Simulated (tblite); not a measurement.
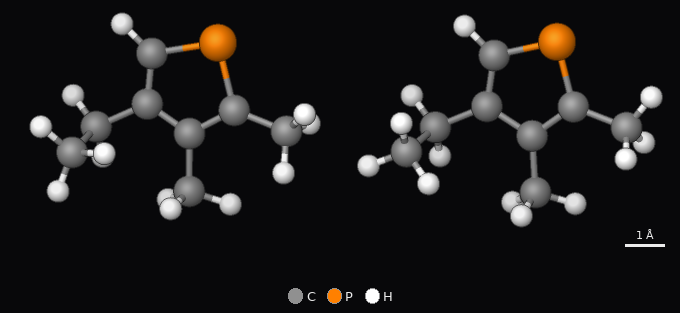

Two geometries of C8H12P (charge −1), drawn at one scale. One is the start of a relaxation, the other its converged end. Style: ball-and-stick. Shown face on.

All numbers below come from GFN2-xTB geometry optimisation, gas phase in tblite 0.8.0. 

> Which one is relaxed?

The right one is the relaxed one. The largest move after the best rigid fit is that of an H atom, 1.02 Å. By element the largest moves are H 1.02 Å, C 0.17 Å, P 0.08 Å. Near-neighbour distances that change, for instance: C–C 1.345 → 1.410 Å, C–P 1.814 → 1.757 Å, C–P 1.799 → 1.741 Å, C–H 1.139 → 1.088 Å. Among the angles between lasting bonds that change: P–C–C 105.1° → 112.5°, C–C–H 104.5° → 111.6°, C–C–C 131.6° → 124.6°. Groups turn about C–C by about 45°, C–C by about 35°. After 99 geometry steps the energy has fallen by 80.2 kJ/mol. Cost: 0.81 s on 1 thread of Arm Neoverse V1, on a shared host.
